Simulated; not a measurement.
# States layer by layer in SrZrO₃ (001), ZrO₂ faces, 5 units

The density of states of SrZrO₃ (001), ZrO₂ faces, 5 units, projected onto the atoms of each layer (PBEsol, 6 × 6 k-points in the plane). Symbols along the top name the layers, the dashed line is the valence edge. The brightest or darkest 1 % of values share one colour.

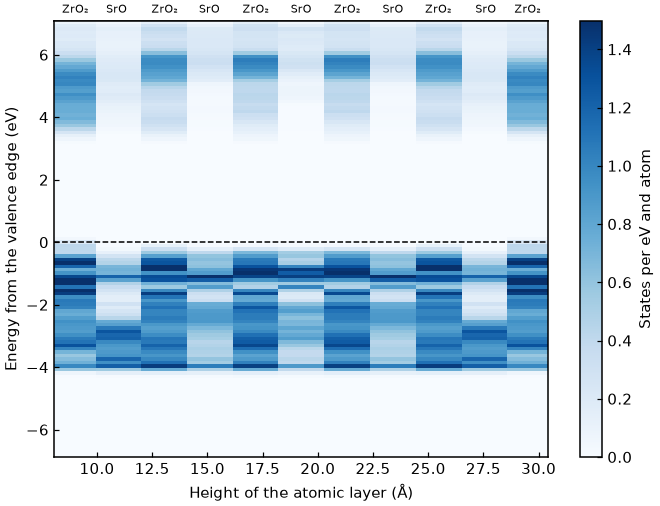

On this mesh of k-points the gap is 3.06 eV, and no layer has states in it. In the top 1 eV of the valence band six of the ZrO₂ layers have the most states per atom (0.86 per eV), in the lowest 1 eV of the conduction band the ZrO₂ layers at 9.0 and 29.5 Å (0.32).

Unless a measurement is named, the values are calculated.

The run (relaxation of atoms and DOS, PBEsol, Sr5Zr6O17, 28 atoms, k-mesh 6×6×1, cutoff 420 eV) took 5.2 min on 4 threads of Arm Neoverse V1, shared host.
